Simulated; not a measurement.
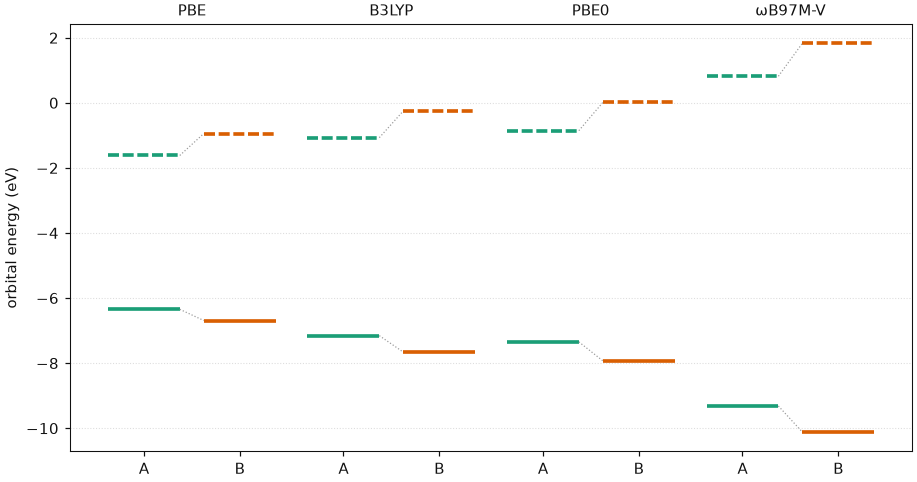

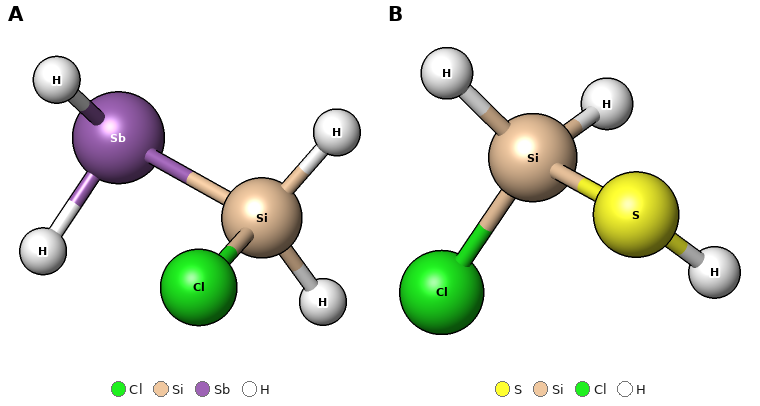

One change: A, SiSbH₄Cl (SMILES Cl[SiH2][SbH2]), becomes B, SiH₃SCl (SMILES S[SiH2]Cl). SbH₂ on Si is replaced by SH. HOMO (solid) and LUMO (dashed) computed in def2-TZVPP at PBE0-D4/def2-TZVP geometries, both minima by their frequencies, gas phase. Empty levels above zero depend strongly on the basis.

Question: What does the change do to HOMO and LUMO?

Answer: PBE: the HOMO falls by 0.34 eV, the LUMO rises by 0.67 eV, and the separation goes from 4.73 to 5.75 eV. B3LYP: the HOMO falls by 0.51 eV, the LUMO rises by 0.82 eV, and the separation goes from 6.08 to 7.41 eV. PBE0: the HOMO falls by 0.58 eV, the LUMO rises by 0.87 eV, and the separation goes from 6.49 to 7.94 eV. ωB97M-V: the HOMO falls by 0.80 eV, the LUMO rises by 1.01 eV, and the separation goes from 10.13 to 11.94 eV.

Question: Do the functionals agree on the effect?

Answer: They agree on the direction for both levels; the HOMO shift lies between −0.80 and −0.34 eV and the LUMO shift between 0.67 and 1.01 eV, while the separations themselves differ by up to 6.2 eV between functionals.

Note: core potentials past krypton; spin-orbit coupling is left out, and with Sb it can shift these values.
